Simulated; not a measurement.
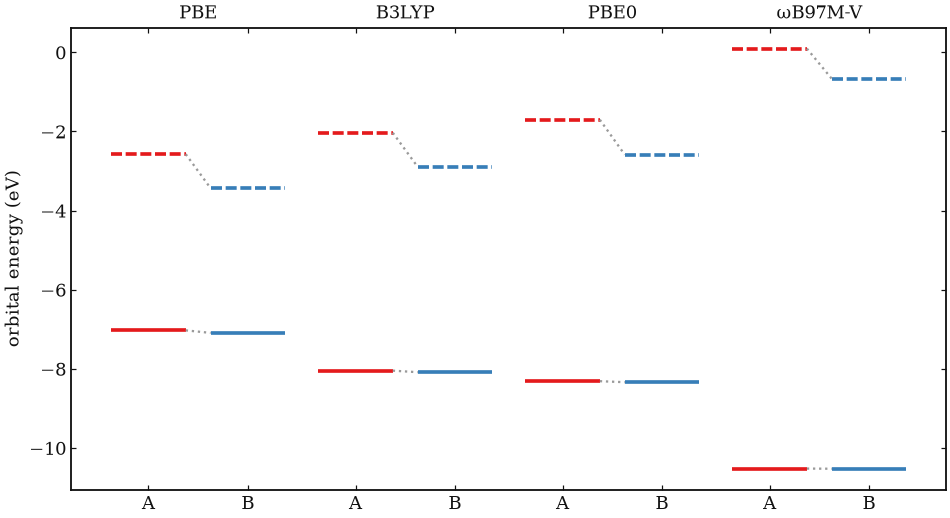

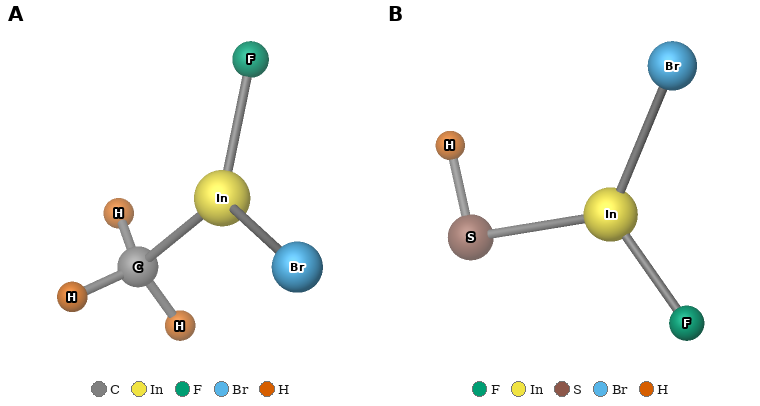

One change: A, CH₃BrFIn (SMILES [CH3][In]([F])[Br]), becomes B, InHSBrF (SMILES [F][In]([SH])[Br]). CH₃ on In is replaced by SH. HOMO (solid) and LUMO (dashed) computed in def2-TZVPP at PBE0-D4/def2-TZVP geometries, both minima by their frequencies, gas phase. Empty levels above zero depend strongly on the basis.

Q: What does the change do to HOMO and LUMO?

A: PBE: the HOMO falls by 0.06 eV, the LUMO falls by 0.86 eV, and the separation goes from 4.46 to 3.66 eV. B3LYP: the HOMO falls by 0.04 eV, the LUMO falls by 0.86 eV, and the separation goes from 6.01 to 5.19 eV. PBE0: the HOMO falls by 0.03 eV, the LUMO falls by 0.88 eV, and the separation goes from 6.61 to 5.75 eV. ωB97M-V: the HOMO hardly moves, the LUMO falls by 0.76 eV, and the separation goes from 10.62 to 9.86 eV.

Q: Do the functionals agree on the effect?

A: They agree on the direction for both levels; the HOMO shift lies between −0.06 and 0.00 eV and the LUMO shift between −0.88 and −0.76 eV, while the separations themselves differ by up to 6.2 eV between functionals.

Known limits of this run: core potentials past krypton; spin-orbit coupling is left out, and with In it can shift these values.
